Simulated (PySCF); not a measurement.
**C$_{3}$H$_{6}$FGaN$_{2}$: density, localisation and related maps**

Input

```
{"job": {"kind": "uv", "xc": "wB97X-D", "basis": "def2-SVPD", "nstates": 8, "ntriplets": 3}, "charge": 0, "multiplicity": 1}
C      0.015483     2.467198     0.224678
N      0.081284     1.612682    -0.534372
Ga    -0.046326    -0.397394    -1.057295
C     -1.787144    -0.668608     0.020553
N     -1.936314    -0.920338     1.244207
C      1.729111    -0.902172    -0.166160
F      1.382606    -0.360020     1.107147
H     -0.063075     3.251767     0.932133
H     -0.197208    -0.161171    -2.601165
H     -2.734904    -0.566794    -0.526771
H     -1.071298    -1.024396     1.781048
H      2.643911    -0.378773    -0.466528
H      1.979486    -1.951495     0.024794
```

Command:

```sh
OMP_NUM_THREADS=1 python probes_run.py task.json out
```

Geometry: GFN2-xTB.

All numbers below come from PySCF 2.14.0, wB97X-D/def2-SVPD, SCF density, gas phase.

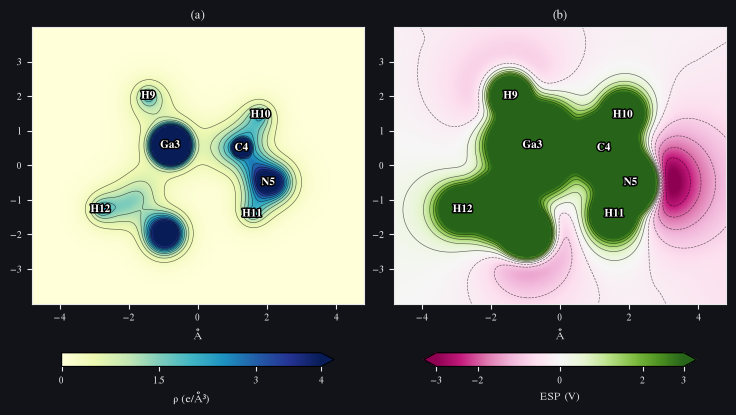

Figure 1. (a) total electron density; (b) electrostatic potential on the plane of atoms C4, Ga3 and H9.

**What does the map show?**

- The plane passes through Ga, C, N and H nuclei.
- C–Ga (2.07 Å): the density is about 0.7 e/Å³ at the midpoint.
- N–H (1.02 Å): the density is about 2.8 e/Å³ at the midpoint.
- C–N (1.26 Å): the density is about 2.9 e/Å³ at the midpoint.
- In this plane, outside the dense part of the molecule, the potential is most negative (−3.2 V) near N5.

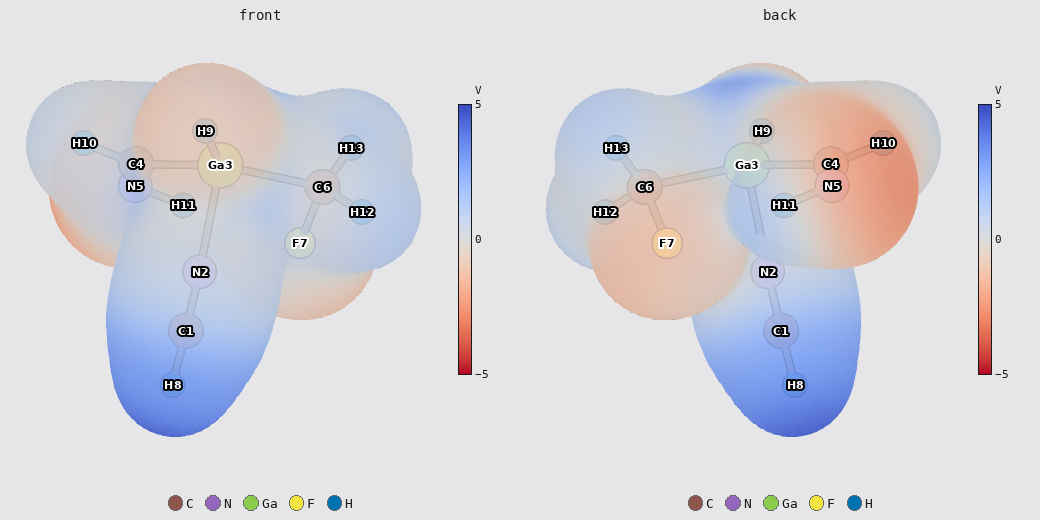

Figure 2. The molecular electrostatic potential painted on the density surface at 0.004 e/bohr³, seen from the front and from behind; the colour scale runs from red (negative) to blue (positive).

**Where is the surface potential most negative and most positive?**

The most negative region (about −2.6 V) lies over N5, the most positive (about +4.2 V) over H8. N5 is a likely acceptor of a hydrogen bond.

**What dipole moment does the calculation give?**

Its dipole moment is 5.11 D.

Cost: the TDDFT wB97X-D/def2-SVPD run behind this (13 atoms in its input) took 96 s on one thread of Arm Neoverse N1, with a peak memory of 0.9 GiB. The host was shared with other jobs.
